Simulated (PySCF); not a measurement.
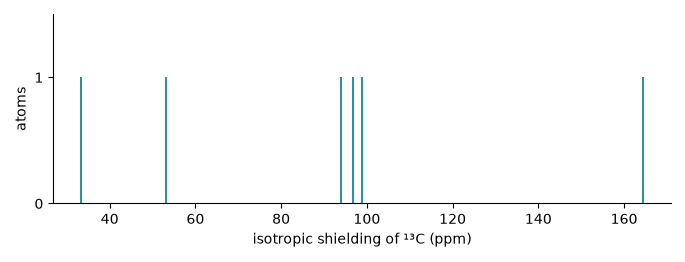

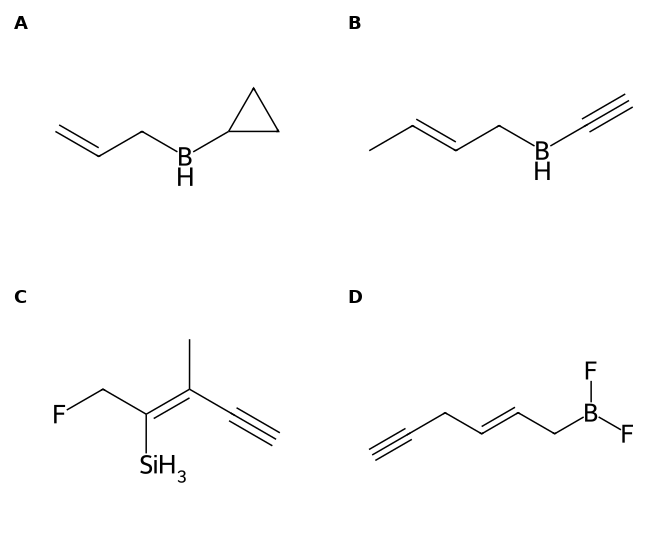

The sticks are computed shieldings of one of the molecules, for one fixed geometry (GFN2-xTB) with near-equal lines merged to their mean. Low shielding means a high chemical shift. Method: GIAO PBE0/pcSseg-1 NMR shielding, non-relativistic, gas phase (PySCF 2.14.0).

### Which molecule gives this pattern?

C, `C#C/C(C)=C(\[SiH3])CF`. Its 6 C atoms give lines at 33.4, 53.1, 94.0, 96.9, 98.9, 164.4 ppm.

The geometry is semi-empirical. Around B, Si such bond lengths and angles can be off by a tenth of an ångström or more and by several degrees, and values that hang on the shape move with them.

Timing: 4 timed runs behind this (PBE0/pcSseg-1 NMR shielding; inputs of 16 to 18 atoms) took 39 to 53 s of wall time each, on one thread of Arm Neoverse N1. The hosts were shared with other jobs, which can slow a run.
